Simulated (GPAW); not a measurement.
# Eigenchannels: one Ru atom in an Ag chain

The transmission of one Ru atom in an Ag chain is taken apart here into eigenchannels, independent ways through the junction (LDA in GPAW, DZP basis). They are numbered by size at each energy, so that one number can stand for different waves at different energies. The atoms stand where they were built, without relaxation. Both spins are treated alike.

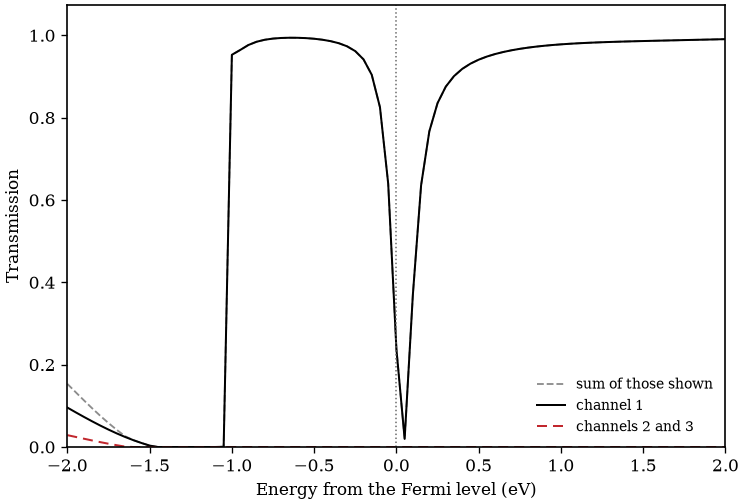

At the Fermi level channel 1, channel 2 and channel 3 pass 0.24, 0.00 and 0.00 of an electron wave for each spin; at low temperature practically all the current takes one of them. The leads are straight, evenly spaced chains, which a free chain of such atoms needn't be.

Values given without a source come from calculations.

The run (GPAW, transmission, LDA, LCAO, Ag12Ru, 13 atoms, k-mesh 1×1×3, basis dzp, transverse mesh 1×1) took 76 s on 1 thread of Arm Neoverse V2, shared host.
